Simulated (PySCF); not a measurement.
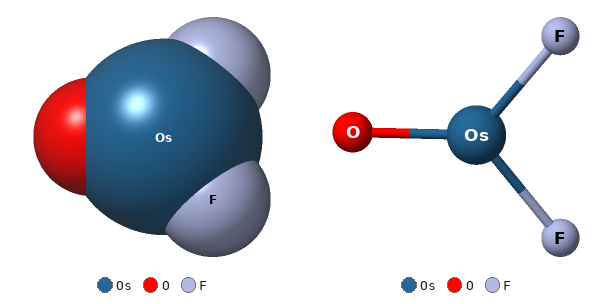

Both panels show the same species.

The species is neutral and a spin singlet. The geometry was computed by an optimisation with PBE0/def2-SVP with core potentials. Other spin states may lie lower.

**Which formula does it have?**

OsOF₂, 4 atoms: 1 osmium, 1 oxygen and 2 fluorine.

**Count the bonded pairs by element.**

2 F–Os, 1 O–Os. Sticks follow a distance rule.

The calculation behind this (4 atoms in its input) needed 12 s on 4 threads (processor not recorded).
